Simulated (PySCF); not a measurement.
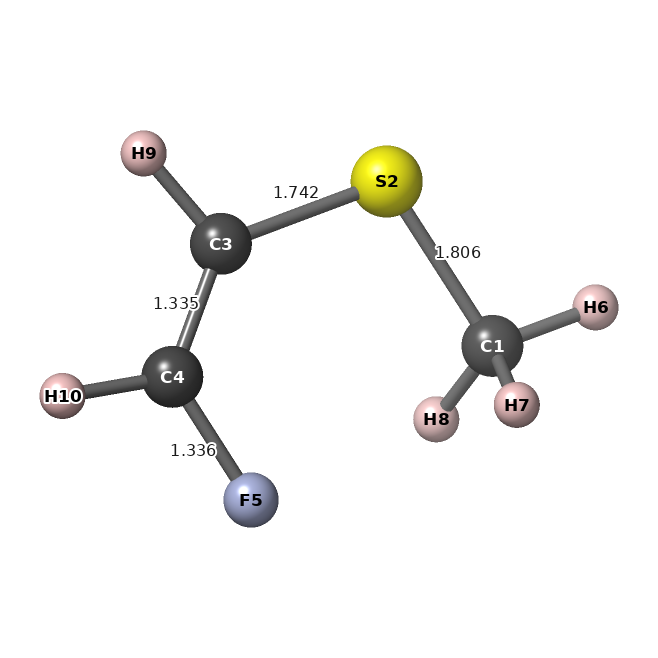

The numbers beside the sticks are distances in Å. Sticks don't show bond order. Computed geometry: PBE0-D3(BJ)/def2-SVP optimisation. No frequency run is at hand to confirm it as a minimum.

**Assign a bond order to each marked bond.**

C1–S2 single; S2–C3 single; C3–C4 double; C4–F5 single.

**Give the structure as SMILES.**

CS/C=C\F

Run time: the PBE0-D3(BJ)/def2-SVP geometry optimisation behind this (10 atoms in its input) took 28 s of wall time on one thread of Arm Neoverse V1, with a peak memory of 0.41 GiB. The host was shared with other jobs.
